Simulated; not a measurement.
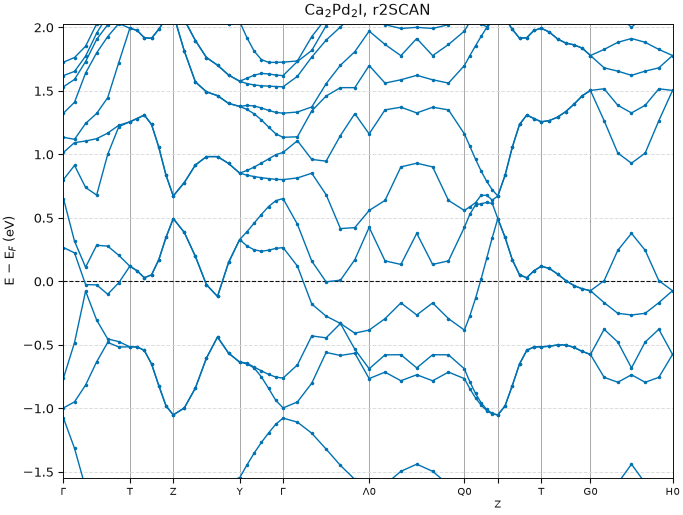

Band structure. Energies are counted from the Fermi level. The path runs straight from each named point to the next. The path has few k points, so lines between them are rough.

The input:

```
crystal:
  lattice:
    - [-5.354794, 0.0, 2.974276]
    - [0.0, 0.0, 5.948551]
    - [0.0, 8.193468, 2.974276]
  atoms:
    - { symbol: Pd, position: [0.82116, 0.56043, 0.25272] }
    - { symbol: Pd, position: [0.17884, 0.63431, 0.74728] }
    - { symbol: Pd, position: [0.67884, 0.63159, 0.75272] }
    - { symbol: Pd, position: [0.32116, 0.06315, 0.24728] }
    - { symbol: I, position: [0.0, 0.3574, 0.0] }
    - { symbol: I, position: [0.5, 0.6074, 0.5] }
    - { symbol: Ca, position: [0.83136, 0.97979, 0.40606] }
    - { symbol: Ca, position: [0.16864, 0.21721, 0.59394] }
    - { symbol: Ca, position: [0.66864, 0.06115, 0.90606] }
    - { symbol: Ca, position: [0.33136, 0.63585, 0.09394] }
  symmetry: { tolerance: 0.0003 }
kpoints:
  mp_grid: { grid: [6, 6, 6], shift: [0, 0, 0] }
  band_path:
    path:
      - [0.0, 0.0, 0.0]
      - [0.5, 0.0, 0.0]
      - [0.5, 0.0, 0.5]
      - [0.0, 0.0, 0.5]
      - [0.0, 0.0, 0.0]
      - [-0.36007213, -0.72014427, -0.36007213]
      - [0.36007213, -0.27985573, 0.36007213]
      - [0.5, 0.0, 0.5]
      - [0.5, 0.0, 0.0]
      - [0.29418557, -0.41162886, -0.20581443]
      - [-0.29418557, -0.58837114, 0.20581443]
    npoints: 6
magnetization:
  spin_polarized: false
scf:
  occupations: { method: fermi_dirac, width: 0.0711 }
  lower_state_search: "off"
  max_iter: 200
hamiltonian:
  pseudopotentials: { kind: paw }
  xc: r2scan
basis:
  ecutwfc: 500
  fft_grid_basis: typed
output:
  forces: true
  stress: true
  eigenvalues: true
  bader: true
  populations: true
  elf: true
  write_potential: true
  volumetric_format: npy
  dos:
    e_range: [-12, 8]
    de: 0.05
    projected: { site_lists: { Ca: [Ca], I: [I], Pd: [Pd] } }
checkpoint:
  read: saved_state
```

### Is there a gap at the Fermi level?

A metal: bands cross the Fermi level along this path.

### Which levels at Γ lie nearest to the Fermi level?

At Γ the nearest levels lie 0.76 eV below and 0.27 eV above the Fermi level.

The structure was built from a prototype or by substitution, so it need not be a known phase. The atoms aren't at rest in this cell (largest force 0.9 eV/Å), so the relaxed material can differ.

Time and hardware: the run behind this (10 atoms in its input) needed 5 min of wall time on one thread (processor not recorded). The program was a development build.
